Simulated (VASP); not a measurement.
# Si in VASP: how settings move the r2SCAN single point

The r2SCAN single point of Si built on the diamond prototype, under -0.5 % equal strain in all directions is repeated with altered inputs. Which of them can be trusted?

The runs shown are made with VASP 6.6.1. PAW datasets, plane waves. The values are computed, spin-unpolarised (in the reference), and not measurements.

### Step 1. The structure to begin with

The cell comes from an earlier relaxation with r2SCAN in another program. Some of the altered inputs switch spin polarisation on.

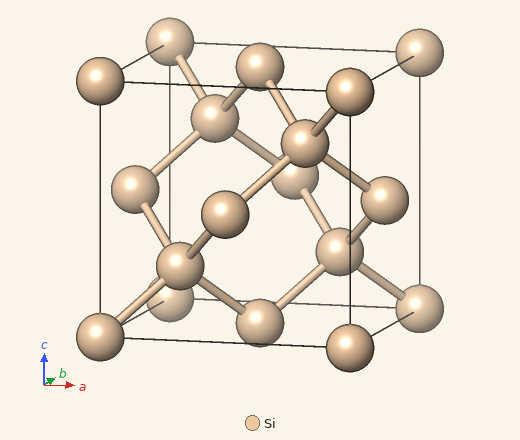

The structure, slightly off an axis: silicon light orange. The conventional cell is drawn.

Coordinates:

```cif
data_structure
_symmetry_space_group_name_H-M 'P 1'
_symmetry_Int_Tables_number 1
_cell_length_a 3.8304
_cell_length_b 3.8304
_cell_length_c 3.8304
_cell_angle_alpha 60.000
_cell_angle_beta 60.000
_cell_angle_gamma 60.000
_cell_volume 39.74
loop_
_atom_site_label
_atom_site_type_symbol
_atom_site_fract_x
_atom_site_fract_y
_atom_site_fract_z
_atom_site_occupancy
Si1 Si 0.00000 0.00000 0.00000 1
Si2 Si 0.25000 0.25000 0.25000 1
```

### Step 2. Reference

File INCAR:

```
ENCUT = 520.000000
SIGMA = 0.010000
EDIFF = 1.00e-07
ALGO = Normal
METAGGA = R2SCAN
PREC = Accurate
IBRION = -1
ISIF = 2
ISMEAR = 0
NBANDS = 11
NELM = 120
NSW = 0
LASPH = .TRUE.
LCHARG = .FALSE.
LWAVE = .FALSE.
LREAL = .FALSE.
```

File KPOINTS:

```
KPOINTS created by Atomic Simulation Environment
0
Gamma
8 8 8
0 0 0
```

File POSCAR:

```
Si
 1.0000000000000000
     0.0000000000000000    2.7085083012000002    2.7085083012000002
     2.7085083012000002    0.0000000000000000    2.7085083012000002
     2.7085083012000002    2.7085083012000002    0.0000000000000000
 Si
   2
Cartesian
  0.0000000000000000  0.0000000000000000  0.0000000000000000
  1.3542541506000001  1.3542541506000001  1.3542541506000001
```

A file KPOINTS_OPT adds named points for the levels; it doesn't enter the self-consistent loop.

Potentials: the recommended PBE PAW datasets, 8 valence electrons.

The run is started by

```
mpirun -np 1 vasp_std
```

The closing lines of the self-consistent loop in OSZICAR:

```text
DAV:  10    -0.175452288128E+02   -0.11350E-04   -0.59331E-06   768   0.175E-02    0.108E-02
DAV:  11    -0.175452328733E+02   -0.40604E-05   -0.13316E-06   735   0.778E-03    0.280E-03
DAV:  12    -0.175452327829E+02    0.90327E-07   -0.51260E-08   494   0.149E-03
   1 F= -.17545233E+02 E0= -.17545233E+02  d E =-.254348E-33
```

It took 37 s on 1 MPI rank of Intel Xeon Platinum 8488C, shared host; peak memory 0.16 GiB.

It gives: energy (σ→0) -17.5452 eV, pressure 1.27 GPa, gap on the mesh 0.80 eV.

### Step 3. Variant 1

File INCAR:

```
ENCUT = 520.000000
EDIFF = 1.00e-07
ALGO = Normal
METAGGA = R2SCAN
PREC = Accurate
IBRION = -1
ISIF = 2
NBANDS = 11
NSW = 0
LASPH = .TRUE.
LCHARG = .FALSE.
LWAVE = .FALSE.
LREAL = .FALSE.
ISMEAR = 2
SIGMA = 0.05
NELM = 62
```

KPOINTS is that of step 2.

POSCAR is that of step 2.

The run is started by

```
mpirun -np 1 vasp_std
```

Standard output, without the iteration lines:

```text
POSCAR found type information on POSCAR Si
 POSCAR found :  1 types and       2 ions
 -----------------------------------------------------------------------------
|                                                                             |
|                                                                             |
|     You enforced a specific xc type in the INCAR file but a different       |
|     I HOPE YOU KNOW WHAT YOU ARE DOING!                                     |
|                                                                             |
 -----------------------------------------------------------------------------

 LDA part: xc-table for (None), standard interpolation
 POSCAR, INCAR and KPOINTS ok, starting setup
 FFT: planning ... GRIDC
 FFT: planning ... GRID_SOFT
 FFT: planning ... GRID
 WAVECAR not read
 entering main loop
```

OSZICAR:

```text
N       E                     dE             d eps       ncg     rms          rms(c)
DAV:   1    -0.153008501873E+01   -0.15301E+01   -0.31426E+03   638   0.566E+02
DAV:   2    -0.182081523889E+02   -0.16678E+02   -0.16042E+02   833   0.846E+01
DAV:   3    -0.187082157883E+02   -0.50006E+00   -0.49889E+00   799   0.124E+01
DAV:   4    -0.187117492274E+02   -0.35334E-02   -0.35491E-02   760   0.132E+00
DAV:   5    -0.187117796283E+02   -0.30401E-04   -0.30400E-04   813   0.113E-01    0.610E+00
DAV:   6    -0.175493717732E+02    0.11624E+01   -0.13586E-01   718   0.216E+00    0.420E+00
DAV:   7    -0.175460386066E+02    0.33332E-02   -0.15149E-01   674   0.189E+00    0.313E-01
DAV:   8    -0.175450672700E+02    0.97134E-03   -0.58885E-03   731   0.426E-01    0.411E-01
DAV:   9    -0.175452013319E+02   -0.13406E-03   -0.31514E-04   748   0.141E-01    0.342E-02
DAV:  10    -0.175452126817E+02   -0.11350E-04   -0.59331E-06   768   0.175E-02    0.108E-02
DAV:  11    -0.175452167422E+02   -0.40605E-05   -0.13316E-06   735   0.778E-03    0.280E-03
DAV:  12    -0.175452166518E+02    0.90472E-07   -0.51258E-08   494   0.149E-03
   1 F= -.17545217E+02 E0= -.17545221E+02  d E =0.161312E-04
```

From OUTCAR:

```text
k-points           NKPTS =     29   k-points in BZ     NKDIM =     29   number of bands    NBANDS=     11

   NELECT =       8.0000    total number of electrons

   dimension x,y,z NGX =    28 NGY =   28 NGZ =   28
   dimension x,y,z NGXF=    56 NGYF=   56 NGZF=   56

  energy-cutoff  :      520.00
  volume of cell :       39.74
      direct lattice vectors                 reciprocal lattice vectors
     0.000000000  2.708508301  2.708508301    -0.184603459  0.184603459  0.184603459
     2.708508301  0.000000000  2.708508301     0.184603459 -0.184603459  0.184603459
     2.708508301  2.708508301  0.000000000     0.184603459  0.184603459 -0.184603459

 k-points in reciprocal lattice and weights: KPOINTS created by Atomic Simulation Env
   0.00000000  0.00000000  0.00000000       0.002
   0.12500000  0.00000000  0.00000000       0.016
   0.25000000  0.00000000  0.00000000       0.016
   0.37500000  0.00000000  0.00000000       0.016
   0.50000000  0.00000000  0.00000000       0.008
   0.12500000  0.12500000  0.00000000       0.012
   0.25000000  0.12500000  0.00000000       0.047
   0.37500000  0.12500000  0.00000000       0.047
[... 21 more k-points ...]

 E-fermi :   5.8480

 k-point     1 :       0.0000    0.0000    0.0000
  band No.  band energies     occupation
      1      -6.7641      2.00000
      2       5.8164      2.00000
      3       5.8164      2.00000
      4       5.8164      2.00000
      5       8.5780      0.00000
      6       8.5780      0.00000
      7       8.5780      0.00000
      8       9.8998      0.00000
      9      13.9457      0.00000
     10      13.9457      0.00000
     11      14.5551      0.00000

 k-point     2 :       0.1250    0.0000    0.0000
  band No.  band energies     occupation
      1      -6.5478      2.00000
      2       4.1768      2.00000
      3       5.5089      2.00000
      4       5.5089      2.00000
      5       8.6395      0.00000
      6       9.0309      0.00000
      7       9.0309      0.00000
      8      11.1798      0.00000
      9      13.4645      0.00000
     10      13.4645      0.00000
     11      15.3502      0.00000

 k-point     3 :       0.2500    0.0000    0.0000
  band No.  band energies     occupation
      1      -5.9168      2.00000
      2       1.7304      2.00000
      3       5.0064      2.00000
      4       5.0064      2.00000
      5       8.2142      0.00000
      6       9.5820      0.00000
      7       9.5820      0.00000
      8      13.4449      0.00000
      9      13.4470      0.00000
     10      13.4470      0.00000
     11      15.5540      0.00000

 k-point     4 :       0.3750    0.0000    0.0000
  band No.  band energies     occupation
      1      -4.9692      2.00000
      2      -0.4049      2.00000
      3       4.6563      2.00000
      4       4.6563      2.00000
      5       7.8581      0.00000
      6       9.5194      0.00000
      7       9.5194      0.00000
      8      14.3383      0.00000
      9      14.9398      0.00000
     10      14.9398      0.00000
     11      16.3667      0.00000

[... the tables of k-points 5 to 29 left out ...]

  Total        0.3149518      0.3149518      0.3149518     -0.0000000     -0.0000000     -0.0000000
  in kB       12.6979648     12.6979648     12.6979648     -0.0000000     -0.0000000     -0.0000000
  external PRESSURE =      12.6979648 kB  Pullay stress =       0.0000000 kB

 POSITION                                       TOTAL-FORCE (eV/Angst)
 -----------------------------------------------------------------------------------
      0.00000      0.00000      0.00000        -0.000000     -0.000000      0.000000
      1.35425      1.35425      1.35425         0.000000      0.000000     -0.000000
 -----------------------------------------------------------------------------------
    total drift:                                0.000000      0.000000     -0.000000

  FREE ENERGIE OF THE ION-ELECTRON SYSTEM (eV)
  ---------------------------------------------------
  free  energy   TOTEN  =       -17.5452166518 eV

  energy  without entropy=      -17.5452327829  energy(sigma->0) =      -17.54522068
```

It took 35 s on 1 MPI rank of Intel Xeon Platinum 8488C, shared host; peak memory 0.15 GiB.

Changed: ISMEAR = 2, SIGMA = 0.05, NELM = 62. The run ends normally. Against the reference the energy moves by less than 0.1 meV/atom.

### Step 4. Variant 2

INCAR: that of step 2 with these lines changed.

```diff
@@ -1,2 +1 @@
-ENCUT = 520.000000
 SIGMA = 0.010000
@@ -16 +15,4 @@
 LREAL = .FALSE.
+ISPIN = 2
+MAGMOM = -3 -3
+ENCUT = 800
```

KPOINTS is that of step 2.

POSCAR is that of step 2.

The run is started by

```
mpirun -np 1 vasp_std
```

Printed to the terminal (iteration lines stand in OSZICAR):

```text
POSCAR found type information on POSCAR Si
 POSCAR found :  1 types and       2 ions
 -----------------------------------------------------------------------------
|                                                                             |
|                                                                             |
|     You enforced a specific xc type in the INCAR file but a different       |
|     I HOPE YOU KNOW WHAT YOU ARE DOING!                                     |
|                                                                             |
 -----------------------------------------------------------------------------

 LDA part: xc-table for (None), standard interpolation
 POSCAR, INCAR and KPOINTS ok, starting setup
 FFT: planning ... GRIDC
 FFT: planning ... GRID_SOFT
 FFT: planning ... GRID
 WAVECAR not read
 entering main loop
```

OSZICAR:

```text
N       E                     dE             d eps       ncg     rms          rms(c)
DAV:   1     0.992372284889E+01    0.99237E+01   -0.44256E+03  1276   0.879E+02
DAV:   2    -0.111254149603E+02   -0.21049E+02   -0.20294E+02  1681   0.103E+02
DAV:   3    -0.118230155663E+02   -0.69760E+00   -0.69339E+00  1674   0.152E+01
DAV:   4    -0.118284072129E+02   -0.53916E-02   -0.53907E-02  1520   0.152E+00
DAV:   5    -0.118284597010E+02   -0.52488E-04   -0.52487E-04  1619   0.154E-01    0.104E+01
DAV:   6    -0.173506889652E+02   -0.55222E+01   -0.66725E-01  1441   0.592E+00    0.440E+00
DAV:   7    -0.175460185271E+02   -0.19533E+00   -0.23924E-01  1351   0.304E+00    0.307E+00
DAV:   8    -0.175321311807E+02    0.13887E-01   -0.15512E-01  1416   0.203E+00    0.295E+00
DAV:   9    -0.175410328347E+02   -0.89017E-02   -0.10252E-02  1489   0.671E-01    0.450E-01
DAV:  10    -0.175446144332E+02   -0.35816E-02   -0.12577E-02  1387   0.628E-01    0.295E-01
DAV:  11    -0.175448949036E+02   -0.28047E-03   -0.10561E-03  1473   0.196E-01    0.389E-02
DAV:  12    -0.175450457581E+02   -0.15085E-03   -0.38819E-04  1377   0.104E-01    0.127E-02
DAV:  13    -0.175450516274E+02   -0.58693E-05   -0.25751E-05  1521   0.310E-02    0.109E-02
DAV:  14    -0.175450525002E+02   -0.87281E-06   -0.86215E-06  1429   0.205E-02    0.466E-03
DAV:  15    -0.175450536693E+02   -0.11691E-05   -0.19754E-06  1366   0.124E-02    0.368E-03
DAV:  16    -0.175450539011E+02   -0.23184E-06   -0.91726E-07  1372   0.589E-03    0.322E-04
DAV:  17    -0.175450538948E+02    0.63601E-08   -0.71796E-08  1251   0.184E-03
   1 F= -.17545054E+02 E0= -.17545054E+02  d E =-.720275E-37  mag=     0.0000
```

From OUTCAR:

```text
k-points           NKPTS =     29   k-points in BZ     NKDIM =     29   number of bands    NBANDS=     11

   NELECT =       8.0000    total number of electrons

   dimension x,y,z NGX =    36 NGY =   36 NGZ =   36
   dimension x,y,z NGXF=    72 NGYF=   72 NGZF=   72

  energy-cutoff  :      800.00
  volume of cell :       39.74
      direct lattice vectors                 reciprocal lattice vectors
     0.000000000  2.708508301  2.708508301    -0.184603459  0.184603459  0.184603459
     2.708508301  0.000000000  2.708508301     0.184603459 -0.184603459  0.184603459
     2.708508301  2.708508301  0.000000000     0.184603459  0.184603459 -0.184603459

 k-points in reciprocal lattice and weights: KPOINTS created by Atomic Simulation Env
   0.00000000  0.00000000  0.00000000       0.002
   0.12500000  0.00000000  0.00000000       0.016
   0.25000000  0.00000000  0.00000000       0.016
   0.37500000  0.00000000  0.00000000       0.016
   0.50000000  0.00000000  0.00000000       0.008
   0.12500000  0.12500000  0.00000000       0.012
   0.25000000  0.12500000  0.00000000       0.047
   0.37500000  0.12500000  0.00000000       0.047
[... 21 more k-points ...]

 E-fermi :   5.9030

 k-point     1 :       0.0000    0.0000    0.0000
  band No.  band energies     occupation
      1      -6.7642      1.00000
      2       5.8163      1.00000
      3       5.8163      1.00000
      4       5.8163      1.00000
      5       8.5778      0.00000
      6       8.5778      0.00000
      7       8.5778      0.00000
      8       9.8997      0.00000
      9      13.9455      0.00000
     10      13.9455      0.00000
     11      14.5550      0.00000

 k-point     2 :       0.1250    0.0000    0.0000
  band No.  band energies     occupation
      1      -6.5479      1.00000
      2       4.1767      1.00000
      3       5.5088      1.00000
      4       5.5088      1.00000
      5       8.6393      0.00000
      6       9.0307      0.00000
      7       9.0307      0.00000
      8      11.1796      0.00000
      9      13.4642      0.00000
     10      13.4642      0.00000
     11      15.3502      0.00000

 k-point     3 :       0.2500    0.0000    0.0000
  band No.  band energies     occupation
      1      -5.9169      1.00000
      2       1.7303      1.00000
      3       5.0063      1.00000
      4       5.0063      1.00000
      5       8.2140      0.00000
      6       9.5818      0.00000
      7       9.5818      0.00000
      8      13.4448      0.00000
      9      13.4468      0.00000
     10      13.4468      0.00000
     11      15.5539      0.00000

 k-point     4 :       0.3750    0.0000    0.0000
  band No.  band energies     occupation
      1      -4.9693      1.00000
      2      -0.4050      1.00000
      3       4.6562      1.00000
      4       4.6562      1.00000
      5       7.8580      0.00000
      6       9.5192      0.00000
      7       9.5192      0.00000
      8      14.3382      0.00000
      9      14.9396      0.00000
     10      14.9396      0.00000
     11      16.3666      0.00000

[... the tables of k-points 5 to 29 left out ...]

  Total        0.3134962      0.3134962      0.3134962      0.0000000      0.0000000      0.0000000
  in kB       12.6392788     12.6392788     12.6392788      0.0000000      0.0000000      0.0000000
  external PRESSURE =      12.6392788 kB  Pullay stress =       0.0000000 kB

 POSITION                                       TOTAL-FORCE (eV/Angst)
 -----------------------------------------------------------------------------------
      0.00000      0.00000      0.00000        -0.000000      0.000000     -0.000000
      1.35425      1.35425      1.35425         0.000000     -0.000000      0.000000
 -----------------------------------------------------------------------------------
    total drift:                                0.000000      0.000000      0.000000

  FREE ENERGIE OF THE ION-ELECTRON SYSTEM (eV)
  ---------------------------------------------------
  free  energy   TOTEN  =       -17.5450538948 eV

  energy  without entropy=      -17.5450538948  energy(sigma->0) =      -17.54505389
```

Wall time 2.4 min (1 MPI rank of Intel Xeon Platinum 8488C, shared host); peak memory 0.26 GiB.

Changed: ISPIN = 2, MAGMOM = -3 -3, ENCUT = 800. The run ends normally. Against the reference the energy moves by +0.1 meV/atom. The run starts with moments and ends with 0.00 μB a cell: no net moment is left.

### Step 5. All runs together

| run | changed | ending | energy change (meV/atom) | pressure (GPa) | gap on the mesh (eV; negative: overlap) | electronic steps | time | usable |
| --- | --- | --- | --- | --- | --- | --- | --- | --- |
| ref. | – | converged | 0 | 1.3 | 0.80 | 12 | 37 s | yes |
| 1 | ISMEAR = 2, SIGMA = 0.05, NELM = 62 | converged | 0.0 | 1.3 | 0.80 | 12 | 35 s | yes |
| 2 | ISPIN = 2, MAGMOM = -3 -3, ENCUT = 800 | converged | 0.1 | 1.3 | – | 17 | 2.4 min | yes |

Of 2 altered inputs, 2 gave usable results. Among the usable ones with comparable energies, «ISPIN = 2, MAGMOM = -3 -3, ENCUT = 800» moves the energy most, by 0.1 meV/atom.
